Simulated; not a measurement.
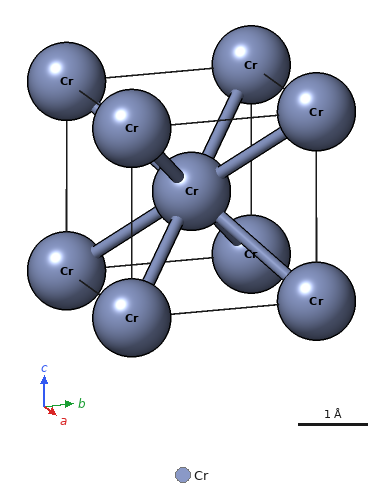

Figure 1. The input geometry (ball-and-stick view of the cell 2 times as large as that of the calculation, set on its symmetry axes, seen slightly off an axis). An atom can appear more than once, as a periodic image. Near neighbours in the periodic cell (some may lie outside the picture): Cr has 8 Cr at 2.48 Å.

**Run report: Cr, geometry relaxation (part 1 of 2)**

System: Cr (Im-3m, 1 atom in the cell).
Method: DFT, PBE, PAW with the program's default frozen-core files, scalar-relativistic, spin-polarised.

The structure was built on a prototype by a generator; it need not be a known phase. It belongs to a series of runs on one base structure; here: bulk cell relaxed.

**The input**
```yaml
crystal:
  lattice:
    - [-1.4326509582, 1.4326509582, 1.4326509582]
    - [1.4326509582, -1.4326509582, 1.4326509582]
    - [1.4326509582, 1.4326509582, -1.4326509582]
  atoms:
    - { symbol: Cr, position: [0.0, 0.0, 0.0], spin: 2.0 }
magnetization:
  spin_polarized: true
kpoints:
  mp_grid: { grid: [21, 21, 21] }
scf:
  occupations: { method: fermi_dirac, width: 0.08 }
hamiltonian:
  xc: pbe
  pseudopotentials: { kind: paw }
output:
  forces: true
  stress: true
relax:
  f_tol: 0.005
  max_steps: 40
  cell: {}
```

Machine: 2 threads of Intel Xeon @ 2.90GHz (Ice Lake), 192 GiB of memory available, shared host.

Launched with:
```bash
dft run input.yaml --threads 2 --pin off --max-ram 6144MiB --backend cpu --events-out ev --progress --plain --runs-dir out
```

**What the program printed**
```
Engine: dft, x86_64-unknown-linux-gnu
Pseudopotentials: kind: paw
Pseudopotential: Cr, paw, valence charge 14, recommended cutoff 420 eV (normal), Cr.paw
Functional definition: PBE
  parameter kappa = 0.804
  parameter beta = 0.06672455060314922
  exchange = pbe_x(kappa = kappa, mu = beta*pi^2/3)
  correlation = pbe_c(beta = beta)
Crystal: 1 atoms, lattice volume = 11.762 Å³
Basis set: ecut = 420 eV, 225 PW (Γ), exchange–correlation on 36×36×36 points (8 copies of the dense FFT grid, shifted against one another)
Bands: 12, of which v1, the nominal top of the filled ones, is band 7 counted from 1 (6 counted from 0)
Symmetry: 48 space group operations
Space group: Im-3m (ITA 229), of the structure as read, at distance tolerance 2.3e-5 Å
Magnetic group: BNS 229.140 (UNI 1642), of the structure as read, at distance tolerance 2.3e-5 Å
k-points: 286 of 9261
Non-local potential: Cr, projectors of the file, l = 0: 3, l = 1: 2, l = 2: 3, l = 3: 1
PAW form: soft (Blöchl's): semilocal exchange-correlation on the pseudo side does not see the compensation charge
PAW one-centre angular grid: Cr, 590 points (default); XC on 64 Gauss nodes
Initial density: superposition of atomic densities (chi_scale 0.1, normalization cell)
Starting moments: Σ|m| = 2 μB on 1 of 1 site
Initial wavefunctions: pseudopotential atomic-orbital guess
Functional: x = pbe(κ = 0.804, μ = 0.2195149727645171), c = pbe(β = 0.06672455060314922)
SCF iter   1: F=—  HF=-3378.903796 eV  |F-HF|=—  |Δ(HF+E_count)|=         —  Δρ=1.89e-1 (↑1.89e-1 ↓6.87e-2)  dr2=5.15e0  dr2_m=7.50e-1  M=0.882 μB ∫|m|=0.882 μB  β_m=0.30  ethr=3.10e-3  ⟨swp⟩=4.0  Hψ=32898  notcnv=0
Mixer restart at iter 1: flushing history
preconditioner: auto → none  [metal: Δε(μ)=0.018 eV  Ē_g=10.221 eV  σ=0.080 eV  W_gap=0.06  n_scr=0 (ndim 8)  ℏωp=26.5 eV  f_vac=0.000  D(μ)=1.23/eV (n_scr^D=12)]
SCF iter   2: F=—  HF=-3377.183617 eV  |F-HF|=—  |Δ(HF+E_count)|=    1.72e0  Δρ=6.89e-2 (↑6.89e-2 ↓4.47e-2)  dr2=2.48e-1  dr2_m=2.89e-1  M=0.911 μB ∫|m|=0.911 μB  β_m=0.35  ethr=3.10e-3  ⟨swp⟩=2.0  Hψ=18087  notcnv=0  defer=222
SCF iter   3: F=—  HF=-3378.092282 eV  |F-HF|=—  |Δ(HF+E_count)|=         —  Δρ=1.21e-1 (↑1.21e-1 ↓1.10e-1)  dr2=6.28e-2  dr2_m=1.41e0  M=0.040 μB ∫|m|=0.046 μB  β_m=1.00  ethr=1.77e-3  ⟨swp⟩=2.1  Hψ=11033  notcnv=0  defer=199
Mixer restart at iter 3: flushing history
SCF iter   4: F=—  HF=-3377.761490 eV  |F-HF|=—  |Δ(HF+E_count)|=   3.31e-1  Δρ=1.50e-2 (↑1.45e-2 ↓1.50e-2)  dr2=7.79e-2  dr2_m=2.87e-4  M=0.013 μB ∫|m|=0.014 μB  β_m=0.35  ethr=3.57e-4  ⟨swp⟩=2.4  Hψ=12571  notcnv=0  defer=197
SCF iter   5: F=—  HF=-3377.740099 eV  |F-HF|=—  |Δ(HF+E_count)|=   2.14e-2  Δρ=2.16e-3 (↑2.16e-3 ↓1.30e-3)  dr2=2.03e-4  dr2_m=1.81e-4  M=0.008 μB ∫|m|=0.009 μB  β_m=0.35  ethr=3.57e-4  ⟨swp⟩=2.8  Hψ=14738  notcnv=0  defer=74
SCF iter   6: F=—  HF=-3377.740173 eV  |F-HF|=—  |Δ(HF+E_count)|=   7.43e-5  Δρ=1.34e-3 (↑1.34e-3 ↓1.17e-3)  dr2=2.27e-4  dr2_m=1.05e-4  M=0.006 μB ∫|m|=0.007 μB  β_m=0.66  ethr=1.45e-6  ⟨swp⟩=2.3  Hψ=11841  notcnv=0  defer=73
SCF iter   7: F=—  HF=-3377.740466 eV  |F-HF|=—  |Δ(HF+E_count)|=   2.92e-4  Δρ=3.54e-4 (↑3.54e-4 ↓2.91e-4)  dr2=4.82e-6  dr2_m=9.36e-6  M=0.002 μB ∫|m|=0.002 μB  β_m=0.83  ethr=1.45e-6  ⟨swp⟩=1.8  Hψ=8232  notcnv=0  defer=73
SCF iter   8: F=—  HF=-3377.740484 eV  |F-HF|=—  |Δ(HF+E_count)|=   1.86e-5  Δρ=5.10e-5 (↑5.10e-5 ↓4.53e-5)  dr2=2.61e-7  dr2_m=1.78e-7  M=0.000 μB ∫|m|=0.000 μB  β_m=0.91  ethr=3.44e-8  ⟨swp⟩=2.3  Hψ=10928  notcnv=0  defer=73
SCF iter   9: F=—  HF=-3377.740485 eV  |F-HF|=—  |Δ(HF+E_count)|=   5.33e-7  Δρ=5.58e-6 (↑5.58e-6 ↓4.16e-6)  dr2=2.73e-9  dr2_m=1.93e-9  M=0.000 μB ∫|m|=0.000 μB  β_m=0.96  ethr=1.86e-9  ⟨swp⟩=2.7  Hψ=10949  notcnv=0  defer=73
SCF iter  10: F=—  HF=-3377.740485 eV  |F-HF|=—  |Δ(HF+E_count)|=   5.29e-9  Δρ=2.59e-7 (↑2.57e-7 ↓2.59e-7)  dr2=1.79e-12  dr2_m=6.64e-12  M=0.000 μB ∫|m|=0.000 μB  β_m=0.96  ethr=1.95e-11  ⟨swp⟩=2.2  Hψ=10710  notcnv=0  defer=73
SCF iter  11: F=-3377.740485 eV  HF=-3377.740485 eV  |F-HF|=1.36e-12  |Δ(HF+E_count)|=  9.09e-12  Δρ=8.02e-8 (↑8.02e-8 ↓5.22e-8)  dr2=1.65e-12  dr2_m=3.47e-14  M=0.000 μB ∫|m|=0.000 μB  ethr=1.00e-12  ⟨swp⟩=1.0  Hψ=16016  notcnv=0
WARN: the starting moments were not kept: the SCF closed with an absolute magnetisation of 1.8e-7 μB, where they sum to 2 μB in size (1 site). That is at most 0.1 of that sum. Measured as dr2_m measures the in/out step, that magnetisation stands 2.4e-14 eV from none, at or under the dr2_threshold of 1.0e-7 eV: it is no larger than a step whose dr2_m would equal this threshold. The system may hold no moment; this SCF shows only that its start led to no more than that. To try another start: raise the starting moments (crystal.atoms[].spin, magnetization.per_species, magnetization.initial_magnetization, or on a non-collinear deck that types none of these the spinor_matrix: blocks that start its atoms; where the total moment is fixed, keep their sum and leave initial_magnetization as it is; typed ones take the place of any that the run laid by itself, positive ones on a crystal's lanthanoids without a Hubbard term where scf.initial_density.shell_occupations: [] is typed) or, if the notice of its spin-set hold's release reads "site moments contracting" or "site moments show no strong build", lengthen the hold (scf.mixing.spin_hold: { on: { confirm: 4 } }). Each may lead to a state that holds a moment. A second SCF, from the converged charge density, with the starting moments and any scf.initial_density.shell_occupations laid on it anew, would have followed, and was not run: the deck does not ask for one (magnetization.retry_lost_moments is false, the default). To let it run, set magnetization.retry_lost_moments: true and run the deck again, where that key's refused combinations let it; where memory then withholds it, that run's warning says so.
SCF 1 converged in 11 iterations: F = -3377.740485 eV  dr2 = 1.65e-12
  greatest PAW one-centre occupation: 1.000 electrons in one spin orbital (limit 2), on the Cr atom at site 0 (counted from 0), in its partial waves of l = 0
relax step   1: F+E_penalty+E_count = -3377.74048483 eV  Δ(F+E_penalty+E_count) = +0.000e0 eV  max|allowed force component| = 0.000e0 eV/Å  Δτ_max = 0.0000 Å  P = -4.370 GPa  Ω = 11.762 Å³  (11 SCF iters, dr2 threshold 1.00e-7 eV, accepted)
Crystal: 1 atoms, lattice volume = 11.589 Å³
Initial density: handed on by an earlier stage of this run
Starting moments: Σ|m| = 2 μB on 1 of 1 site; this step starts from the density that it was given
Initial wavefunctions: those handed on with the density
iter 1 solved again at ethr=1.55e-5 eV; its pass at ethr=3.10e-3 eV (dr2=2.17e-3 eV) is discarded
SCF iter   1: F=—  HF=-3377.743070 eV  |F-HF|=—  |Δ(HF+E_count)|=         —  Δρ=3.51e-3 (↑3.51e-3 ↓1.87e-3)  dr2=2.24e-3  dr2_m=2.53e-4  M=0.006 μB ∫|m|=0.006 μB  β_m=0.65  ethr=1.55e-5  ⟨swp⟩=1.0  Hψ=40174  notcnv=0
preconditioner: auto → none  [metal: Δε(μ)=0.004 eV  Ē_g=9.552 eV  σ=0.080 eV  W_gap=0.01  n_scr=0 (ndim 8)  ℏωp=26.7 eV  f_vac=0.000  D(μ)=0.71/eV (n_scr^D=12)]
SCF iter   2: F=—  HF=-3377.742800 eV  |F-HF|=—  |Δ(HF+E_count)|=   2.70e-4  Δρ=2.76e-3 (↑1.91e-3 ↓2.76e-3)  dr2=1.45e-3  dr2_m=6.87e-5  M=0.003 μB ∫|m|=0.003 μB  β_m=0.34  ethr=1.55e-5  ⟨swp⟩=2.1  Hψ=13144  notcnv=0
SCF iter   3: F=—  HF=-3377.742532 eV  |F-HF|=—  |Δ(HF+E_count)|=   2.68e-4  Δρ=9.70e-4 (↑8.79e-4 ↓9.70e-4)  dr2=2.54e-5  dr2_m=7.27e-5  M=0.003 μB ∫|m|=0.003 μB  β_m=0.67  ethr=1.03e-5  ⟨swp⟩=2.6  Hψ=10310  notcnv=0
SCF iter   4: F=—  HF=-3377.743219 eV  |F-HF|=—  |Δ(HF+E_count)|=   6.87e-4  Δρ=4.27e-4 (↑1.79e-4 ↓4.27e-4)  dr2=3.18e-5  dr2_m=2.82e-6  M=0.000 μB ∫|m|=0.000 μB  β_m=0.84  ethr=1.81e-7  ⟨swp⟩=2.0  Hψ=10716  notcnv=0
SCF iter   5: F=—  HF=-3377.743337 eV  |F-HF|=—  |Δ(HF+E_count)|=   1.18e-4  Δρ=9.39e-5 (↑9.39e-5 ↓9.16e-5)  dr2=3.33e-6  dr2_m=4.52e-10  M=0.000 μB ∫|m|=0.000 μB  β_m=0.92  ethr=1.81e-7  ⟨swp⟩=2.2  Hψ=10358  notcnv=0
SCF iter   6: F=—  HF=-3377.743347 eV  |F-HF|=—  |Δ(HF+E_count)|=   9.50e-6  Δρ=5.54e-5 (↑4.91e-5 ↓5.54e-5)  dr2=1.03e-6  dr2_m=1.90e-9  M=0.000 μB ∫|m|=0.000 μB  β_m=0.96  ethr=2.38e-8  ⟨swp⟩=2.5  Hψ=9770  notcnv=0
SCF iter   7: F=—  HF=-3377.743349 eV  |F-HF|=—  |Δ(HF+E_count)|=   2.20e-6  Δρ=6.31e-6 (↑5.29e-6 ↓6.31e-6)  dr2=1.29e-8  dr2_m=4.90e-11  M=-0.000 μB ∫|m|=0.000 μB  β_m=0.98  ethr=7.37e-9  ⟨swp⟩=2.0  Hψ=10847  notcnv=0
SCF iter   8: F=-3377.743349 eV  HF=-3377.743349 eV  |F-HF|=1.04e-10  |Δ(HF+E_count)|=   2.26e-8  Δρ=7.02e-7 (↑5.23e-7 ↓7.02e-7)  dr2=1.37e-10  dr2_m=1.55e-12  M=-0.000 μB ∫|m|=0.000 μB  ethr=9.20e-11  ⟨swp⟩=1.5  Hψ=20082  notcnv=0
the starting moments were not kept: the SCF closed with an absolute magnetisation of 9.4e-7 μB, where they sum to 2 μB in size (1 site). That is at most 0.1 of that sum. Measured as dr2_m measures the in/out step, that magnetisation stands 7.3e-13 eV from none, at or under the dr2_threshold of 1.0e-7 eV: it is no larger than a step whose dr2_m would equal this threshold.
SCF 2 converged in 8 iterations: F = -3377.743349 eV  dr2 = 1.37e-10
relax step   2: F+E_penalty+E_count = -3377.74334896 eV  Δ(F+E_penalty+E_count) = -2.864e-3 eV  max|allowed force component| = 0.000e0 eV/Å  Δτ_max = 0.0000 Å  P = -0.703 GPa  Ω = 11.589 Å³  energy of the carried Pulay correction = +9.661e-5 eV  (8 SCF iters, dr2 threshold 1.00e-7 eV, accepted)
Crystal: 1 atoms, lattice volume = 11.556 Å³
iter 1 solved again at ethr=5.59e-7 eV; its pass at ethr=3.10e-3 eV (dr2=7.83e-5 eV) is discarded
```

The run behind this needed 16 s (wall time) on 2 threads of Intel Xeon Platinum 8375C (Ice Lake). The machine was shared, so the time is rough. The program was a development build.
